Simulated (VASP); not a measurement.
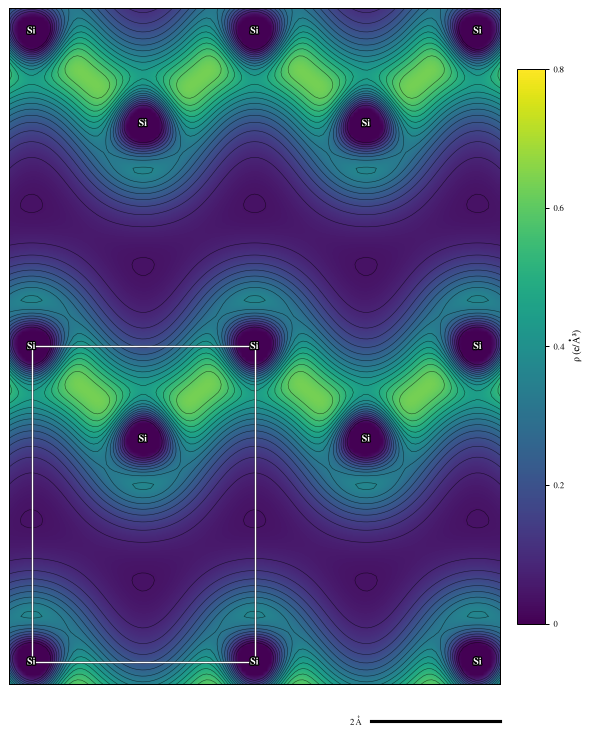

Figure 1: Si. Valence charge density (pseudo) on the (010) plane of the conventional cell.

Space group Imma; a generated structure, not necessarily the stable one; computed pressure about 10 GPa in this cell.

Computed with Kohn-Sham DFT of a periodic cell, LDA, VASP PAW LDA potentials, recommended (VASP 6.6.1).

The calculation's input:

```
ALGO = Normal
EDIFF = 1E-6
ENCUT = 520
GGA = CA
ISIF = 2
ISMEAR = 0
LASPH = T
LCHARG = T
LREAL = F
LVHAR = T
LWAVE = F
NELM = 60
PREC = Accurate
SIGMA = 0.02
```

Run with:

```sh
cat potpaw_LDA.64/Si/POTCAR > POTCAR
mpirun -np 1 vasp_std > vasp.out
```

Below, planes, directions and counts refer to the conventional cell (a = 3.46 Å, b = 4.15 Å, c = 4.90 Å, α = 90.00°, β = 90.00°, γ = 90.00°).

What does the map show?

Answer. The plane passes through Si nuclei. Si–Si (2.25 Å): ρ at the midpoint is about 0.63 e/Å³. Between the atoms the lowest density in this plane is 0.04 e/Å³.

The VASP run behind this (4 atoms in its input) took 28 s on one MPI rank of Intel Xeon Platinum 8259CL (Skylake/Cascade Lake). The host was shared with other jobs.
